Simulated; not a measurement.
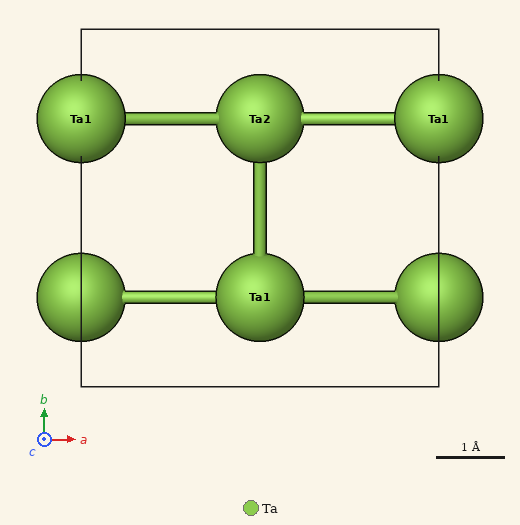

The structure (ball-and-stick view of the cell 2 times as large as that of the calculation, set on its symmetry axes, along the c axis; atoms are numbered from 1 in the order of the input).

**Run report: Ta, single-point calculation**

System: Ta (I4₁/amd, 2 atoms in the cell).
Method: DFT, PBE, plane waves, PAW, Ueff = 6 eV on Ta d, no spin polarisation.

Figures and captions count atoms from 1; the log counts them from 0 in places.

### Log
```
Ta: projections on atomic orbitals take those of the free atom [Kr 4d10 4f14] 5s2 5p6 5d3 6s2, of charge +0.00 (hamiltonian.pseudopotentials.projection_atoms); the dataset's partial waves leave at most 6.0e-5 of an orbital's norm unspanned inside its sphere
Engine: dft, aarch64-unknown-linux-gnu
Pseudopotentials: kind: paw
Pseudopotential: Ta, paw, valence charge 13, recommended cutoff 420 eV (normal), Ta.paw
Functional definition: PBE
  parameter kappa = 0.804
  parameter beta = 0.06672455060314922
  exchange = pbe_x(kappa = kappa, mu = beta*pi^2/3)
  correlation = pbe_c(beta = beta)
Crystal: 2 atoms, lattice volume = 39.368 Å³
Basis set: ecut = 420 eV, 781 PW (Γ), exchange–correlation on 54×54×54 points (8 copies of the dense FFT grid, shifted against one another)
Bands: 17, of which v1, the nominal top of the filled ones, is band 13 counted from 1 (12 counted from 0)
Symmetry: 16 space group operations
Space group: I41/amd (ITA 141), of the structure as read, at distance tolerance 3.4e-5 Å
k-points: 126 of 1331
Non-local potential: Ta, projectors of the file, l = 0: 3, l = 1: 2, l = 2: 2, l = 3: 1
PAW form: soft (Blöchl's): semilocal exchange-correlation on the pseudo side does not see the compensation charge
PAW one-centre angular grid: Ta, 590 points (default); XC on 64 Gauss nodes
Initial density: superposition of atomic densities (chi_scale 0.3, normalization cell)
Initial wavefunctions: pseudopotential atomic-orbital guess
Functional: x = pbe(κ = 0.804, μ = 0.2195149727645171), c = pbe(β = 0.06672455060314922)
iter 1 solved again at ethr=2.46e-3 eV; its pass at ethr=3.10e-3 eV (dr2=6.39e-1 eV) is discarded
SCF iter   1: F=—  HF=-19847.994226 eV  |F-HF|=—  |Δ(HF+E_count)|=         —  Δρ=4.78e-2  dr2=6.38e-1  ethr=2.46e-3  ⟨swp⟩=1.0  Hψ=12123  notcnv=0
preconditioner: auto → Kerker (q_TF=auto, 2.546 Å⁻¹)  [metal: Δε(μ)=0.032 eV  Ē_g=4.620 eV  σ=0.100 eV  W_gap=0.08  n_scr=16 (ndim 8)  ℏωp=18.7 eV  f_vac=0.000  D(μ)=1.98/eV (n_scr^D=16)]
SCF iter   2: F=—  HF=-19848.744861 eV  |F-HF|=—  |Δ(HF+E_count)|=   7.51e-1  Δρ=3.23e-2  dr2=2.16e-1  ethr=2.45e-3  ⟨swp⟩=2.1  Hψ=3174  notcnv=0
SCF iter   3: F=—  HF=-19849.396122 eV  |F-HF|=—  |Δ(HF+E_count)|=   6.51e-1  Δρ=1.05e-2  dr2=2.47e-2  ethr=8.30e-4  ⟨swp⟩=3.0  Hψ=4700  notcnv=0
SCF iter   4: F=—  HF=-19849.430459 eV  |F-HF|=—  |Δ(HF+E_count)|=   3.43e-2  Δρ=1.88e-3  dr2=1.05e-3  ethr=9.48e-5  ⟨swp⟩=2.0  Hψ=3250  notcnv=0
SCF iter   5: F=—  HF=-19849.431113 eV  |F-HF|=—  |Δ(HF+E_count)|=   6.54e-4  Δρ=4.59e-4  dr2=7.30e-5  ethr=4.03e-6  ⟨swp⟩=2.1  Hψ=2966  notcnv=0
SCF iter   6: F=—  HF=-19849.431144 eV  |F-HF|=—  |Δ(HF+E_count)|=   3.09e-5  Δρ=1.06e-4  dr2=3.42e-6  ethr=2.81e-7  ⟨swp⟩=2.4  Hψ=3287  notcnv=0
SCF iter   7: F=—  HF=-19849.431146 eV  |F-HF|=—  |Δ(HF+E_count)|=   2.14e-6  Δρ=3.83e-5  dr2=3.88e-7  ethr=1.32e-8  ⟨swp⟩=2.3  Hψ=3008  notcnv=0
SCF iter   8: F=-19849.431146 eV  HF=-19849.431146 eV  |F-HF|=6.84e-10  |Δ(HF+E_count)|=   3.38e-7  Δρ=5.94e-6  dr2=1.17e-8  ethr=3.85e-10  ⟨swp⟩=9.3  Hψ=14057  notcnv=0
SCF 1 converged in 8 iterations: F = -19849.431146 eV  dr2 = 1.17e-8
  greatest PAW one-centre occupation: 0.999 electrons in one spin orbital (limit 2), on the Ta atom at site 1 (counted from 0), in its partial waves of l = 0
```

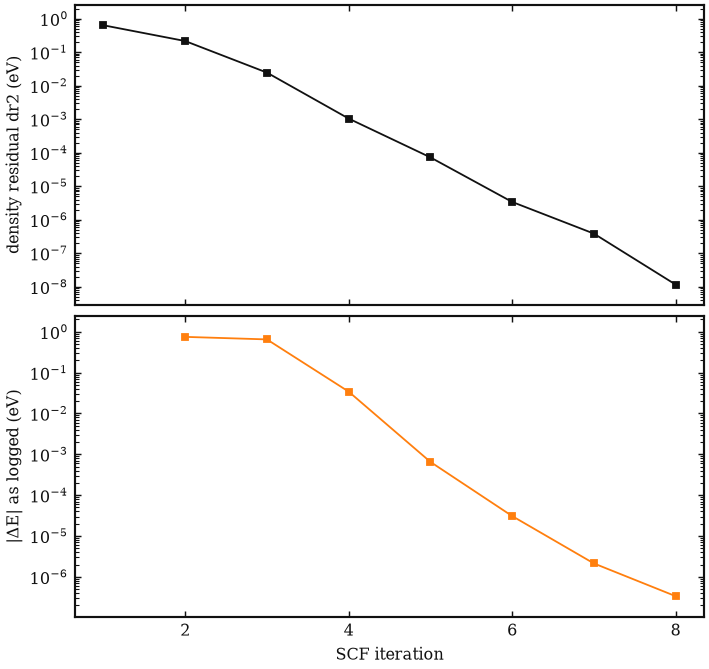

Convergence of the self-consistent field: density residual dr2 and size of the energy change against the SCF iteration. The residual falls at every step.

```
NSCF: frozen V_eff on 65 k-points
SCF converged after 8 iterations
Free energy (F): -19849.431146 eV
Harris-Foulkes:  -19849.431146 eV  (|F-HF|=6.84e-10)
Internal energy: -19849.373216 eV  (E = F + TS)
E sigma→0 (E₀):  -19849.402181 eV
Entropy (-TS):   -0.057930 eV (-28.965 meV/atom)
Fermi energy:    17.237648 eV
--- Per-component energies (eV) ---
  E_band       = -251.271191
  E_kinetic    = 732.767403
  E_local      = -1257.136212  (includes V_loc(G=0)·N_el)
  E_nonlocal   = 30.691012
  E_hartree    = 437.033396
  E_xc         = -436.197359
  E_vxc        = -407.085033  (∫ρ·V_xc dr)
  E_hubbard    = 12.789042  (on-site DFT+U / exact-exchange correction)
  E_vhub       = 1.303773  (the Hubbard potential's part of the band-sum identity)
  E_paw        = -16793.465400  (= ΣΔE_a)
  E_vpaw       = -225.879508  (= ΣTr[D̂ρ^β])
  E_aug_tail   = 0.000314  (compensation charges beyond the density's cutoff)
  E_ewald      = -2575.855412
  E_smearing   = -0.057930  (= −TS)
  E_closure    = 0.000000  (closes the sum)
  Σ components = -19849.431146   (vs F -19849.431146, Δ=0.00e0)
--- Forces (eV/Å), atoms counted from 1 ---
  atom   1  Ta     0.00000000    -0.00000000     0.00000000
  atom   2  Ta    -0.00000000    -0.00000000     0.00000000
  max |Σ_I F_I| component: 5.20e-18 eV/Å
--- Stress (GPa, compression-positive) ---
       13.375028       0.000000       0.000000
        0.000000      13.375028       0.000000
       -0.000000      -0.000000       8.900622
  P = ⅓ Tr σ = 11.8836 GPa (118.836 kbar)
--- Band table (eV; the first three rows and the last of 126) ---
  k-point 0: bands = ["-50.3142", "-50.1423", "-17.3213", "-17.3213", "-16.3074", "-16.3074", "-16.2664", "-16.2543", "9.3925", "14.1896", "14.4509", "14.5527", "15.5556", "21.6598", "21.6598", "21.8207", "21.8207"]
  k-point 1: bands = ["-50.3104", "-50.1457", "-17.3059", "-17.3033", "-16.3592", "-16.3329", "-16.2525", "-16.2371", "9.5299", "14.2706", "14.4043", "14.6586", "15.5193", "21.6766", "21.7529", "21.8432", "21.8927"]
  k-point 2: bands = ["-50.2992", "-50.1553", "-17.2596", "-17.2507", "-16.4496", "-16.4055", "-16.2472", "-16.2121", "9.9334", "14.2600", "14.5130", "14.9645", "15.4303", "20.4132", "21.3581", "21.9077", "22.0170"]
  k-point 125: bands = ["-50.2568", "-50.2538", "-17.4952", "-17.4797", "-16.2846", "-16.2650", "-16.1976", "-16.1937", "12.4434", "12.5737", "15.5434", "15.5836", "16.9322", "17.0328", "21.0788", "21.1759", "22.3658"]
Occupation matrices written to [file]
--- Löwdin populations: 2 sites ---
  site symbol       q [e]
     0     Ta     12.8868
     1     Ta     12.8868
  spilling = 0.008707 (of n_electrons = 26.000000)
```

### File populations.tsv
```
# site	symbol	l	j	q
# orbitals = lowdin
# n_electrons = 26.000000
# spilling = 0.008707
# projection_atom_Ta: [Kr 4d10 4f14] 5s2 5p6 5d3 6s2
0	Ta	0_5S	-	1.951381
0	Ta	0_6S	-	0.929112
0	Ta	1_5P	-	5.972800
0	Ta	2_5D	-	4.033517
1	Ta	0_5S	-	1.951381
1	Ta	0_6S	-	0.929112
1	Ta	1_5P	-	5.972800
1	Ta	2_5D	-	4.033517
```

### File v_z.tsv
```
# z_ang	v_es[eV]	v_tot[eV]
# format = dft-planar-average/11
# xc	pbe
# density_cutoff_ev	1680
# datasets	Ta=:simpson_from_first_knot:soft
# lattice	-2.644313289	2.644313289	1.407542754
# lattice	2.644313289	-2.644313289	1.407542754
# lattice	2.644313289	2.644313289	-1.407542754
# sites	2
# site	73	0.000000000	-1.322156644	-0.351885689
# site	73	-0.000000000	1.322156644	0.351885689
0.000000	1.223479e1	1.363997e0
0.147990	1.179796e1	7.330780e-1
0.295981	1.055408e1	-1.027906e0
0.443971	8.736752e0	-3.463277e0
0.591962	6.675993e0	-6.051572e0
0.739952	4.801330e0	-8.293170e0
0.887943	3.573923e0	-9.711299e0
1.035933	3.310137e0	-1.001162e1
1.183924	4.082380e0	-9.128236e0
1.331914	5.684700e0	-7.248762e0
1.479905	7.712987e0	-4.768011e0
1.627895	9.697813e0	-2.196326e0
1.775886	1.126600e1	-2.808031e-2
1.923876	1.212486e1	1.204925e0
2.071867	1.212486e1	1.204925e0
2.219857	1.126600e1	-2.808031e-2
2.367848	9.697813e0	-2.196326e0
2.515838	7.712987e0	-4.768011e0
2.663829	5.684700e0	-7.248762e0
2.811819	4.082380e0	-9.128236e0
2.959810	3.310137e0	-1.001162e1
3.107800	3.573923e0	-9.711299e0
3.255791	4.801330e0	-8.293170e0
3.403781	6.675993e0	-6.051572e0
3.551772	8.736752e0	-3.463277e0
3.699762	1.055408e1	-1.027906e0
3.847753	1.179796e1	7.330780e-1
```

This output came from the following input.

### Input
```yaml
crystal:
  lattice:
    - [-2.6443132886, 2.6443132886, 1.407542754]
    - [2.6443132886, -2.6443132886, 1.407542754]
    - [2.6443132886, 2.6443132886, -1.407542754]
  atoms:
    - { symbol: Ta, position: [-0.375, -0.125, -0.25] }
    - { symbol: Ta, position: [0.375, 0.125, 0.25] }
kpoints:
  mp_grid: { grid: [11, 11, 11] }
  band_path:
    path:
      - [0.0, 0.0, 0.0]
      - [0.0, 0.0, 0.5]
      - [-0.5, 0.5, 0.5]
      - [0.0, 0.0, 0.0]
      - [0.3208332852, 0.3208332852, -0.3208332852]
      - [-0.3208332852, 0.6791667148, 0.3208332852]
      - [-0.5, 0.5, 0.5]
      - [0.0, 0.0, 0.5]
      - [0.25, 0.25, 0.25]
    npoints: 8
scf:
  occupations: { method: fermi_dirac, width: 0.1 }
  initial_density: { chi_scale: 0.3 }
hamiltonian:
  xc: pbe
  pseudopotentials: { kind: paw }
  hubbard: { sites: [{ species: Ta, l: d, u_eff: 6.0 }], double_counting: fll }
output:
  forces: true
  stress: true
  eigenvalues: true
  populations: true
  write_density: true
  write_potential: true
  elf: true
  volumetric_format: npy
```

Launched with:
```bash
dft run input.yaml --threads 1 --pin off --max-ram 2048MiB --backend cpu --events-out ev --progress --plain --runs-dir out
```

### Results in brief

```tsv
quantity	value
outcome	converged
space group (tolerance 0.01 Å)	I4₁/amd (141)
electrons treated	26
free energy	−19849.4311 eV
Fermi energy	17.238 eV
pressure	11.88 GPa
largest force (length of the vector)	under 0.001 eV/Å
hardware	1 thread of Arm Neoverse V1, 24 GiB of memory available, shared host
wall time	12 s
peak memory	0.38 GiB
```

### Notes

Settings chosen away from the usual ones: scf.initial_density.chi_scale = 0.3, kpoints.mp_grid.grid = [11, 11, 11], hamiltonian.hubbard = {"sites": [{"species": "Ta", "l": "d", "u_eff": 6.0}], "double_counting": "fll"}. These settings are looser than, or depart from, a standard set-up, so the numbers are not reference values for this system. Spin–orbit coupling is left out, which matters for Ta.
